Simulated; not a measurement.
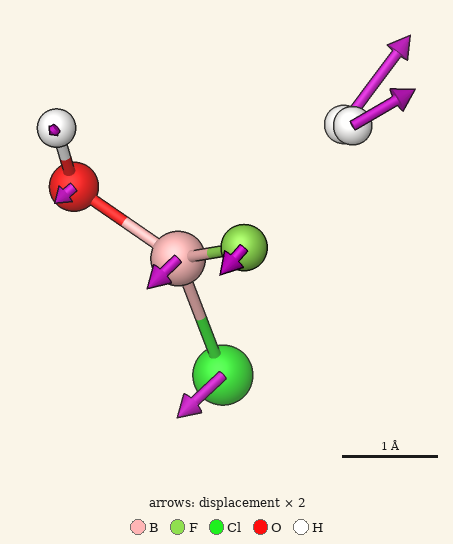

A relaxation of BH₃OClF. The starting structure is drawn; purple arrows show the displacements, 2 times their true length. The two geometries are superimposed by the best rigid fit.

A ball-and-stick model, seen at a tilt.

The run was meant to prepare an end point of a later path (reaction) calculation, from a guessed geometry; whether the relaxed structure still is that end point isn't judged here.

Method: RKS PBE-D4/def2-SVP. Set-up: no spin polarisation; force threshold 0.03 eV/Å; at most 50 steps.

Atoms of which element are displaced furthest, and by how much?

Hydrogen: up to 0.60 Å, against 0.35 Å for chlorine.

What happened in the run?

The energy falls by 15.7 kJ/mol in 14 accepted moves (17 points after the start). Largest force component: 1.5 eV/Å at the start, 0.027 eV/Å at the end. The line search rejected the trial steps at points 3, 13, 16 of the run, counted from 0. The forces were under the threshold at step 9 (counted from 0), but the run went on from there. The largest move after the best rigid fit is that of an H atom, 0.60 Å. Largest moves by element: H 0.60 Å, Cl 0.35 Å, B 0.24 Å, F 0.20 Å, O 0.14 Å. Near-neighbour distances that change, for instance: H–H 0.720 → 0.769 Å, B–F 1.333 → 1.341 Å.

The PBE-D4/def2-SVP relaxation behind this (7 atoms in its input) took 37 s of wall time on one thread of Arm Neoverse V1, with a peak memory of 0.15 GiB. Launch command: `dft run input.yaml --threads 1 --pin off --max-ram 2048MiB --backend cpu --events-out ev --progress --plain --runs-dir out`. The host was shared, and the program was a development build.
